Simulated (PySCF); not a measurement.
Input

```
from pyscf import gto, dft

mol = gto.M(
    atom=[
    ('C', (0.902802, -1.249898, -0.834294)),
    ('C', (1.908444, -1.328940, -1.539997)),
    ('B', (-0.317524, -1.156663, 0.023323)),
    ('Mg', (3.592963, -1.463375, -2.730132)),
    ('H', (-1.161799, -0.348994, -0.214775)),
    ('H', (-0.457526, -1.889147, 0.953794)),
],
    charge=0,
    spin=1,
    verbose=3,
    max_memory=3720,
    basis='def2-tzvpd',
)

mf = dft.UKS(mol, xc='pbe0')
mf = mf.density_fit(auxbasis='def2-universal-jkfit')
mf.grids.level = 3
mf.max_cycle = 100
mf.conv_tol = 1e-09
mf.kernel()
if not mf.converged:
    mf = mf.newton().run(mf.mo_coeff, mf.mo_occ)
for _ in range(3):
    mo, _, stable, _ = mf.stability(return_status=True)
    if stable:
        break
    mf.kernel(mf.make_rdm1(mo, mf.mo_occ))

energy = mf.e_tot
print('Final energy', energy)
grad = mf.nuc_grad_method().kernel()
dip = mf.dip_moment()
pop, q = mf.mulliken_pop()
```

Launched as:

```sh
OMP_NUM_THREADS=2 python calc.py
```

Geometry: B3LYP-D3(BJ)/6-311G**.

All numbers below come from Gaussian-basis quantum chemistry of an isolated molecule with PySCF, energy and nuclear gradient, functional PBE0 (PySCF).

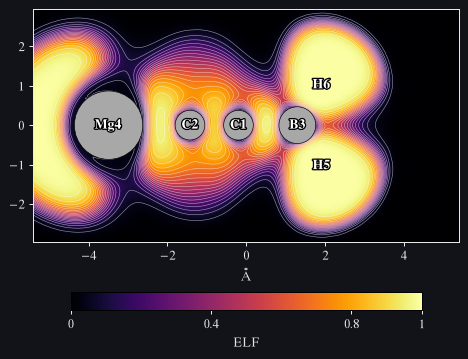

C₂H₂BMg (SMILES BC#[C][Mg]) (doublet). ELF on the molecular plane. Grey discs cover the atomic cores.

What do the fields say about this system?

Answer. The section cuts through C, B, Mg and H sites.
C–C (1.23 Å): the ELF peaks at about 0.90 between the atoms: a short, multiple covalent bond.
C–B (1.49 Å): the ELF peaks at about 0.95 between the atoms; localised, covalent bonding.
C–Mg (2.07 Å): the ELF peaks at about 0.95 in the valence shell of C, 0.7 Å from its nucleus, and is about 0.75 at the midpoint.
B–H (1.19 Å): the ELF climbs to about 1 towards the hydrogen, as it does in any bond to H: a covalent bond by its length.

The PySCF run behind this (6 atoms in its input) needed 78 s (wall time) on 2 threads of Intel Xeon Platinum 8375C (Ice Lake). The host was shared, so the time is rough.
